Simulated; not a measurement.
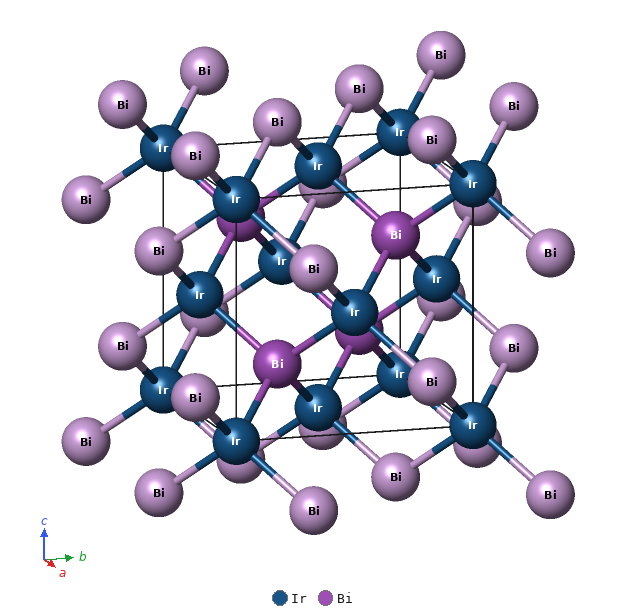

Drawn in the ball-and-stick manner and seen slightly off an axis. The lines enclose the conventional unit cell; boundary atoms appear with their images. Atoms outside the box are added where they are bonded to one inside, in fainter colours.

BiIr, zinc blende (sphalerite type), space group F-43m (No. 216), a = 6.135 Å, b = 6.135 Å, c = 6.135 Å, α = 90.00°, β = 90.00°, γ = 90.00°. The structure comes from a structure type filled with these elements by a generator (whether the compound takes this form wasn't checked). Earlier steps of the study, as a rule a relaxation of our own, may have changed the cell and positions, so they can lie some per cent off the listed ones. An electronic-structure calculation with the program was run on it.

This one geometry was computed with an electronic-structure code (DFT, plane waves, PAW) at five levels of theory: r2SCAN, PBE, PBEsol, PBE with spin-orbit coupling and LDA.

> Which level gives the highest pressure at this volume, and what does that say about its equilibrium volume?

Highest: PBE (0.0 GPa) and PBE with spin-orbit coupling (0.3 GPa), which points to the largest equilibrium volume. Lowest, with the smallest volume: LDA (-5.7 GPa). Levels within 0.5 GPa of each other can't be told apart.

> How does the band gap change with the level of theory?

All levels give a metal.

> Collect the results in a table.

| level | cutoff (eV) | k-mesh of the run's cell | gap (eV) | pressure (GPa) |
| --- | --- | --- | --- | --- |
| r2SCAN | 500 | 10×10×10 | metal | -2.6 |
| PBE | 420 | 10×10×10 | metal | 0.0 |
| PBEsol | 420 | 10×10×10 | metal | -3.7 |
| PBE with spin-orbit coupling | 420 | 10×10×10 | metal | 0.3 |
| LDA | 420 | 10×10×10 | metal | -5.7 |

Gaps are taken on the k-mesh, the band path or extra points of each run.

Wall times with 2 atoms in the input: LDA single point, 2.7 s; PBEsol single point, 2.7 s; r2SCAN single point, 9.5 s; PBE single point with spin-orbit coupling, 18 s; PBE single point, 21 s. They ran on 2 threads of Arm Neoverse V2. Launch command: `dft run input.yaml --threads 2 --pin off --max-ram 2662MiB --backend cpu --events-out ev --progress --plain --runs-dir out`. This isn't a like-for-like benchmark. The hosts were shared with other jobs. The program was a development build.
